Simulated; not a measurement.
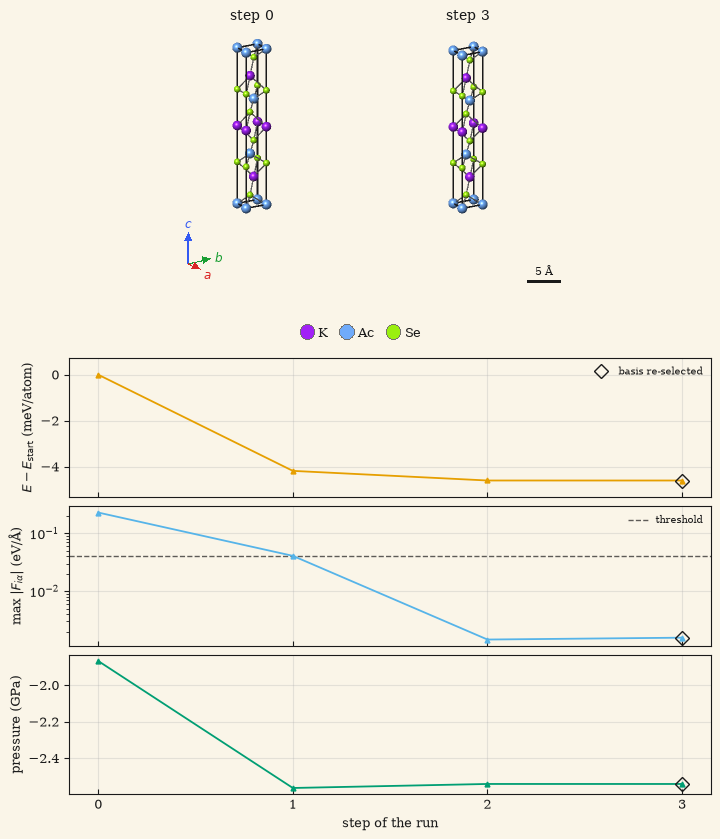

First and last geometry of a relaxation of solid KAcSe$_{2}$ (built on the NaFeO2 type) (coarse preliminary run), with the history of the run. The picture is a ball-and-stick view of the conventional cell (3 times the calculation's cell), seen slightly off an axis. Lengths and directions refer to the drawn axes.

Case: volume 37.285 Å^3/atom.

All numbers below come from DFT PBEsol, scalar-relativistic, plane waves, PAW. Set-up: plane-wave cutoff 600 eV; k-point mesh 4 × 4 × 4; occupations gaussian; smearing width 0.05 eV; no spin polarisation; cell relaxed at fixed volume; force threshold 0.04 eV/Å; at most 40 steps.

Question: Read the history and describe the run.

Answer: It converged. The largest moves relative to the cell, 0.048 Å, are those of Se atoms. Ac and K stay in place. The drawn cell changes at constant volume: a = b 4.602 → 4.644 Å (+0.9 %), c 24.395 → 23.952 Å (−1.8 %). Among the contacts that change: K–Se 3.604 → 3.561 Å, Ac–Se 3.117 → 3.148 Å. Among the angles between lasting bonds that change: Se–K–Se 79.4° → 81.4°, Se–K–Se 100.6° → 98.6°, K–Se–K 79.4° → 81.4°. The space group stays R-3m (No. 166). After 2 accepted moves (3 points after the start) the energy has fallen by 4.6 meV per atom. Largest force component: 0.23 eV/Å at the start, 0.0016 eV/Å at the end. The pressure goes from −1.87 to −2.54 GPa. The SCF was repeated once at an unchanged geometry on a basis and grid sized afresh for the cell, which shifted the energy by less than 0.05 meV per atom at most. The run took 11 s on 4 threads of Arm Neoverse V1, with other jobs on the host, peak memory 0.89 GiB.

| step | E − E(0), meV/atom | largest force component, eV/Å | pressure, GPa | note |
| --- | --- | --- | --- | --- |
| 0 | 0.00 | 0.2299 | -1.87 |  |
| 1 | -4.18 | 0.0409 | -2.56 |  |
| 2 | -4.60 | 0.0015 | -2.54 |  |
| 3 | -4.60 | 0.0016 | -2.54 | same geometry, new basis |
